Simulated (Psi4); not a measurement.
Geometry relaxation, with input and output: AlNH3 (part 1 of 3)

System: AlNH3, multiplicity 2.
Method: wB97X-D/def2-SVPD, UKS (Psi4 1.11).

The geometry comes from this level: PBE0-D4/def2-TZVP.

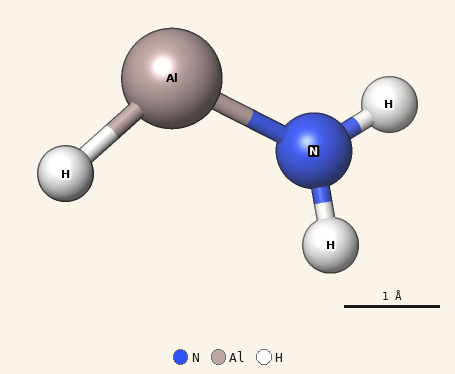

Fig. 1: The input geometry (ball-and-stick view, seen at a tilt). Sticks mark near contacts. Bond lengths as drawn: Al–H 1.60 Å, Al–N 1.77 Å and H–N 1.01 Å.

Input (job.py):
```python
import psi4

psi4.set_memory(1600000000)
psi4.set_num_threads(1)
psi4.core.set_output_file('output.dat', False)

with open('alh3n.xyz') as f:
    atoms = ''.join(f.readlines()[2:])
m = psi4.geometry('0 2\n' + atoms + 'symmetry c1')

psi4.set_options({
    'basis': 'def2-SVPD',
    'reference': 'uks',
})

e = psi4.optimize("WB97X-D", molecule=m)
print('E =', round(e, 9))
m.save_xyz_file('final.xyz', False)
```

File alh3n.xyz:
```
5
AlH3N
N     -0.116600    -0.660800     0.175100
Al     0.836600     0.833900     0.120800
H      0.148500    -1.505300     0.655500
H     -1.010300    -0.782800    -0.277400
H      0.191800     2.041400    -0.715400
```

Run on 1 thread of Intel Xeon @ 2.50GHz (Skylake/Cascade Lake), 189 GiB of memory available, shared host.

Launched with:
```bash
python job.py
```

What the program printed:
```
gradient() will perform analytic gradient computation.

   => Loading Basis Set <=

    Name: DEF2-SVPD
    Role: ORBITAL
    Keyword: BASIS

   => WB97X-D: Empirical Dispersion <=

    Chai and Head-Gordon Dispersion Correction

        s6 =       1.000000

         ---------------------------------------------------------
                                   SCF
                              UKS Reference
                        1 Threads,   1525 MiB Core
         ---------------------------------------------------------

  ==> Geometry <==

    Molecular point group: c1
    Full point group: C1

    Geometry (in Angstrom), charge = 0, multiplicity = 2:

       Center              X                  Y                   Z               Mass
    ------------   -----------------  -----------------  -----------------  -----------------
         N           -0.577077949043    -0.956155784408     0.053045872717    14.003074004430
         AL           0.376122050957     0.538544215592    -0.001254127283    26.981538530000
         H           -0.311977949043    -1.800655784408     0.533445872717     1.007825032230
         H           -1.470777949043    -1.078155784408    -0.399454127283     1.007825032230
         H           -0.268677949043     1.746044215592    -0.837454127283     1.007825032230

  Running in c1 symmetry.

  Rotational constants: A =      5.08033  B =      0.45751  C =      0.41972 [cm^-1]
  Rotational constants: A = 152304.41913  B =  13715.89504  C =  12582.74593 [MHz]
  Nuclear repulsion =   46.235092034097001

  Charge       = 0
  Multiplicity = 2
  Electrons    = 23
  Nalpha       = 12
  Nbeta        = 11

  ==> Algorithm <==

  SCF Algorithm Type is DF.
  DIIS enabled.
  MOM disabled.
  Fractional occupation disabled.
  Guess Type is SAD.
  Energy threshold   = 1.00e-08
  Density threshold  = 1.00e-08
  Integral threshold = 1.00e-12

  ==> Primary Basis <==

  Basis Set: DEF2-SVPD
    Blend: DEF2-SVPD
    Number of shells: 30
    Number of basis functions: 68
    Number of Cartesian functions: 72
    Spherical Harmonics?: true
    Max angular momentum: 2

  ==> DFT Potential <==

   => LibXC <=

    Version 7.1.2

   => Composite Functional: WB97X-D <=

    wB97X-D Hyb-GGA Exchange-Correlation Functional

    Deriv               =              1
    GGA                 =           TRUE
    Meta                =          FALSE

    Exchange Hybrid     =           TRUE
    MP2 Hybrid          =          FALSE

   => Exchange-Correlation Functionals <=

    1.0000   wB97X-D range-separated functional

   => Exact (HF) Exchange <=

    0.7780            HF,LR [omega = 0.2000]
    0.2220               HF

   => LibXC Density Thresholds  <==

    XC_HYB_GGA_XC_WB97X_D:  1.00E-14

   => Molecular Quadrature <=

    Radial Scheme          =       TREUTLER
    Pruning Scheme         =           NONE
    Nuclear Scheme         =       TREUTLER

    Blocking Scheme        =         OCTREE
    BS radius alpha        =              1
    Pruning alpha          =              1
    Radial Points          =             75
    Spherical Points       =            302
    Total Points           =         109954
    Total Blocks           =            870
    Max Points             =            256
    Max Functions          =             68
    Weights Tolerance      =       1.00E-15

   => Loading Basis Set <=

    Name: (DEF2-SVPD AUX)
    Role: JKFIT
    Keyword: DF_BASIS_SCF

  ==> Integral Setup <==

  DFHelper Memory: AOs need 0.028 GiB; user supplied 0.914 GiB.
  SCF_SUBTYPE=INCORE selected. In-core MEM_DF algorithm will be used.
  Using in-core AOs.

  ==> MemDFJK: Density-Fitted J/K Matrices <==

    J tasked:                   Yes
    K tasked:                   Yes
    wK tasked:                  Yes
    Omega:                2.000E-01
    Memory [MiB]:               936
    Algorithm:                 Core
    Schwarz Cutoff:           1E-12
    Mask sparsity (%):       0.0433
    Fitting Condition:        1E-10

   => Auxiliary Basis Set <=

  Basis Set: (DEF2-SVPD AUX)
    Blend: DEF2-UNIVERSAL-JKFIT
    Number of shells: 81
    Number of basis functions: 259
    Number of Cartesian functions: 308
    Spherical Harmonics?: true
    Max angular momentum: 4

  Cached 100.0% of DFT collocation blocks in 0.203 [GiB].

  Minimum eigenvalue in the overlap matrix is 2.2718109791E-04.
  Reciprocal condition number of the overlap matrix is 3.3703071168E-05.
    Using symmetric orthogonalization.

  ==> Pre-Iterations <==

  SCF Guess: Superposition of Atomic Densities via on-the-fly atomic UHF (no occupation information).

   -------------------------
    Irrep   Nso     Nmo
   -------------------------
     A         68      68
   -------------------------
    Total      68      68
   -------------------------

  ==> Iterations <==

                           Total Energy        Delta E     RMS |[F,P]|

   @DF-UKS iter SAD:  -298.13604920771940   -2.98136e+02   0.00000e+00
   @DF-UKS iter   1:  -298.61820448891280   -4.82155e-01   9.98663e-03 DIIS/ADIIS
   @DF-UKS iter   2:  -298.52845952385616    8.97450e-02   1.16216e-02 DIIS/ADIIS
   @DF-UKS iter   3:  -298.82723952928433   -2.98780e-01   5.04038e-04 DIIS/ADIIS
   @DF-UKS iter   4:  -298.82815753051028   -9.18001e-04   1.25072e-04 DIIS/ADIIS
   @DF-UKS iter   5:  -298.82824169814990   -8.41676e-05   3.69976e-05 DIIS
   @DF-UKS iter   6:  -298.82825459642027   -1.28983e-05   1.16348e-05 DIIS
   @DF-UKS iter   7:  -298.82825667197011   -2.07555e-06   3.68670e-06 DIIS
   @DF-UKS iter   8:  -298.82825688360799   -2.11638e-07   9.92592e-07 DIIS
   @DF-UKS iter   9:  -298.82825690066511   -1.70571e-08   2.52038e-07 DIIS
   @DF-UKS iter  10:  -298.82825690171688   -1.05177e-09   8.25581e-08 DIIS
   @DF-UKS iter  11:  -298.82825690181818   -1.01295e-10   2.78431e-08 DIIS
   @DF-UKS iter  12:  -298.82825690183046   -1.22782e-11   7.94286e-09 DIIS
  Energy and wave function converged.

  ==> Post-Iterations <==

   Electrons on quadrature grid:
      Nalpha   =   11.9999953156 ; deviation = -4.684e-06
      Nbeta    =   10.9999967750 ; deviation = -3.225e-06
      Ntotal   =   22.9999920906 ; deviation = -7.909e-06

   @Spin Contamination Metric:   1.914208510E-03
   @S^2 Expected:                7.500000000E-01
   @S^2 Observed:                7.519142085E-01
   @S   Expected:                5.000000000E-01
   @S   Observed:                5.000000000E-01

    Orbital Energies [Eh]
    ---------------------

    Alpha Occupied:

       1A    -56.175258     2A    -14.421348     3A     -4.245655
       4A     -2.790003     5A     -2.787486     6A     -2.783829
       7A     -0.917888     8A     -0.566751     9A     -0.526800
      10A     -0.419405    11A     -0.351701    12A     -0.264738

    Alpha Virtual:

      13A      0.026512    14A      0.059804    15A      0.092999
      16A      0.118174    17A      0.135224    18A      0.142488
      19A      0.147272    20A      0.179135    21A      0.180938
      22A      0.212169    23A      0.227851    24A      0.264624
      25A      0.288560    26A      0.289994    27A      0.316247
      28A      0.339509    29A      0.358081    30A      0.368501
      31A      0.410347    32A      0.418434    33A      0.426952
      34A      0.442941    35A      0.453458    36A      0.493109
      37A      0.528273    38A      0.541562    39A      0.555844
      40A      0.577733    41A      0.623464    42A      0.721392
      43A      0.727941    44A      0.754004    45A      0.847857
      46A      0.857841    47A      0.957142    48A      1.034581
      49A      1.116377    50A      1.117606    51A      1.187356
      52A      1.377144    53A      1.549765    54A      1.634975
      55A      1.732150    56A      1.820880    57A      1.824635
      58A      1.847605    59A      1.968917    60A      2.079073
      61A      2.168091    62A      2.301898    63A      2.446964
      64A      2.615157    65A      2.740300    66A      2.986581
      67A      3.306723    68A      3.575542

    Beta Occupied:

       1A    -56.172679     2A    -14.420415     3A     -4.242613
       4A     -2.787899     5A     -2.781948     6A     -2.781321
       7A     -0.915878     8A     -0.564628     9A     -0.514626
      10A     -0.400964    11A     -0.350919

    Beta Virtual:

      12A     -0.032557    13A      0.038049    14A      0.073261
      15A      0.107624    16A      0.133421    17A      0.145915
      18A      0.151414    19A      0.159681    20A      0.185007
      21A      0.196810    22A      0.227521    23A      0.244570
      24A      0.270028    25A      0.291814    26A      0.299612
      27A      0.316078    28A      0.361974    29A      0.363447
      30A      0.385955    31A      0.422294    32A      0.427308
      33A      0.433672    34A      0.444726    35A      0.455507
      36A      0.495304    37A      0.548858    38A      0.560726
      39A      0.561960    40A      0.590524    41A      0.638419
      42A      0.736304    43A      0.739964    44A      0.763295
      45A      0.857624    46A      0.870973    47A      0.963009
      48A      1.048611    49A      1.117382    50A      1.124000
      51A      1.190983    52A      1.379161    53A      1.550781
      54A      1.637544    55A      1.734033    56A      1.831928
      57A      1.837669    58A      1.851799    59A      1.973037
      60A      2.081518    61A      2.181968    62A      2.304893
      63A      2.448072    64A      2.616883    65A      2.741165
      66A      2.989399    67A      3.308047    68A      3.577415

    Final Occupation by Irrep:
              A
    DOCC [    11 ]
    SOCC [     1 ]
    NA   [    12 ]
    NB   [    11 ]

  @DF-UKS Final Energy:  -298.82825690183046

   => Energetics <=

    Nuclear Repulsion Energy =             46.2350920340970006
    One-Electron Energy =                -504.9702690287275004
    Two-Electron Energy =                 178.8698203715321426
    DFT Exchange-Correlation Energy =     -18.9622885093379345
    Empirical Dispersion Energy =          -0.0006117693941427
    VV10 Nonlocal Energy =                  0.0000000000000000
    Total Energy =                       -298.8282569018304571

  UHF NO Occupations:
  HONO-2 :   10  A 1.9998237
  HONO-1 :   11  A 1.9992832
  HONO-0 :   12  A 1.0000000
  LUNO+0 :   13  A 0.0007168
  LUNO+1 :   14  A 0.0001763
  LUNO+2 :   15  A 0.0000579
  LUNO+3 :   16  A 0.0000026

Computation Completed

Properties will be evaluated at   0.000000,   0.000000,   0.000000 [a0]

Properties computed using the SCF density matrix

 Multipole Moments:

 ------------------------------------------------------------------------------------
     Multipole            Electronic (a.u.)      Nuclear  (a.u.)        Total (a.u.)
 ------------------------------------------------------------------------------------

 L = 1.  Multiply by 2.5417464519 to convert [e a0] to [Debye]
 Dipole X            :          2.1439399           -2.2703034           -0.1263635
 Dipole Y            :          1.1512113           -1.5586141           -0.4074028
 Dipole Z            :          0.7478483           -0.6584655            0.0893828
 Magnitude           :                                                    0.4358142

 ------------------------------------------------------------------------------------

	total time  =         15 seconds =       0.25 minutes

         ------------------------------------------------------------
                                   SCF GRAD
         ------------------------------------------------------------

  ==> Geometry <==

    Molecular point group: c1
    Full point group: C1

    Geometry (in Angstrom), charge = 0, multiplicity = 2:

       Center              X                  Y                   Z               Mass
    ------------   -----------------  -----------------  -----------------  -----------------
         N           -0.577077949043    -0.956155784408     0.053045872717    14.003074004430
         AL           0.376122050957     0.538544215592    -0.001254127283    26.981538530000
         H           -0.311977949043    -1.800655784408     0.533445872717     1.007825032230
         H           -1.470777949043    -1.078155784408    -0.399454127283     1.007825032230
         H           -0.268677949043     1.746044215592    -0.837454127283     1.007825032230

  Nuclear repulsion =   46.235092034097001

  ==> Basis Set <==

  Basis Set: DEF2-SVPD
    Blend: DEF2-SVPD
    Number of shells: 30
    Number of basis functions: 68
    Number of Cartesian functions: 72
    Spherical Harmonics?: true
    Max angular momentum: 2

  ==> DFJKGrad: Density-Fitted SCF Gradients <==

    Gradient:                    1
    J tasked:                  Yes
    K tasked:                  Yes
    wK tasked:                 Yes
    Omega:               2.000E-01
    Integrals threads:           1
    Memory [MiB]:             1144
    Schwarz Cutoff:          1E-12
    Fitting Condition:       1E-10

   => Auxiliary Basis Set <=

  Basis Set: (DEF2-SVPD AUX)
    Blend: DEF2-UNIVERSAL-JKFIT
    Number of shells: 81
    Number of basis functions: 259
    Number of Cartesian functions: 308
    Spherical Harmonics?: true
    Max angular momentum: 4

   => Molecular Quadrature <=

    Radial Scheme          =       TREUTLER
    Pruning Scheme         =           NONE
    Nuclear Scheme         =       TREUTLER

    Blocking Scheme        =         OCTREE
    BS radius alpha        =              1
    Pruning alpha          =              1
    Radial Points          =             75
    Spherical Points       =            302
    Total Points           =         109954
    Total Blocks           =            870
    Max Points             =            256
    Max Functions          =             68
    Weights Tolerance      =       1.00E-15

  -Total Gradient:
     Atom            X                  Y                   Z
    ------   -----------------  -----------------  -----------------
       1        0.000807337335     0.001478945704    -0.000124014213
       2       -0.003824983142    -0.006088748233     0.000254352892
       3       -0.000896702388     0.004115391397    -0.002124476049
       4        0.004063273533     0.000838275372     0.001944594407
       5        0.000029215387    -0.000071449427     0.000042412295

	total time  =          4 seconds =       0.07 minutes

    			-----------------------------------------

    			 OPTKING 3.0: for geometry optimizations

    			        with contributions from

    			-----------------------------------------

	                            ===> Fragment 1 <==
```

The Psi4 run behind this (5 atoms in its input) needed 53 s (wall time) on one thread of Intel Xeon at 2.5 GHz (Skylake/Cascade Lake). The machine was shared with other jobs.
